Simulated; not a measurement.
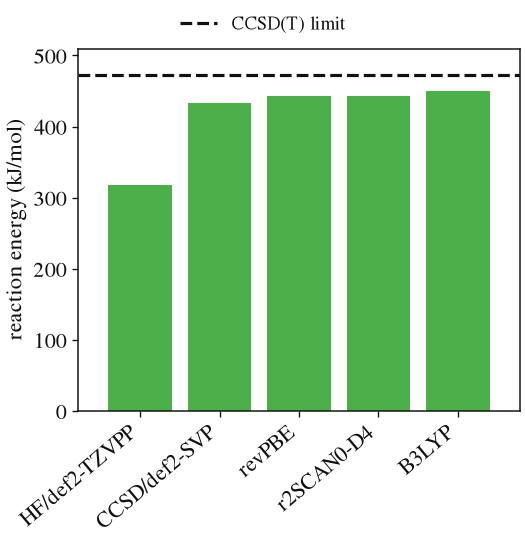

Electronic reaction energy of C₂H₈GeS (C[S][GeH2][CH3]) → CH₆GeS (C[S][GeH3]) + CH₂ ([CH2]) [triplet] (SMILES in brackets) at several levels (functionals in def2-TZVPP unless a basis is named), isolated molecules at PBE0-D4 triple-zeta geometries, minima by their frequencies, no zero-point or thermal terms. The line is frozen-core CCSD(T) at the basis limit (MP2 extrapolated from triple and quadruple zeta, plus CCSD(T) less MP2 in a smaller set). No dispersion term is added to revPBE and B3LYP. The distance of CCSD/def2-SVP to the limit includes basis error. The limit lies 11.1 kJ/mol from CCSD(T)/def2-TZVPP, so the line itself is uncertain by a part of that.

Question: What range do the values span, the line included?

Answer: From 318.0 kJ/mol (HF/def2-TZVPP) to 471.9 kJ/mol (CCSD(T) limit).

Question: Give the values.

Answer:
```tsv
level	kJ/mol	less CCSD(T) limit
HF/def2-TZVPP	318.0	−153.9
CCSD/def2-SVP	433.1	−38.8
revPBE	442.8	−29.1
r2SCAN0-D4	442.9	−28.9
B3LYP	450.1	−21.8
CCSD(T) limit	471.9	0.0
```

Note: no scalar relativity up to krypton; outer-core shells are correlated without core-valence functions, which makes the correlated values less sure; one conformer of each flexible molecule; other spin states of the triplet species weren't compared here.
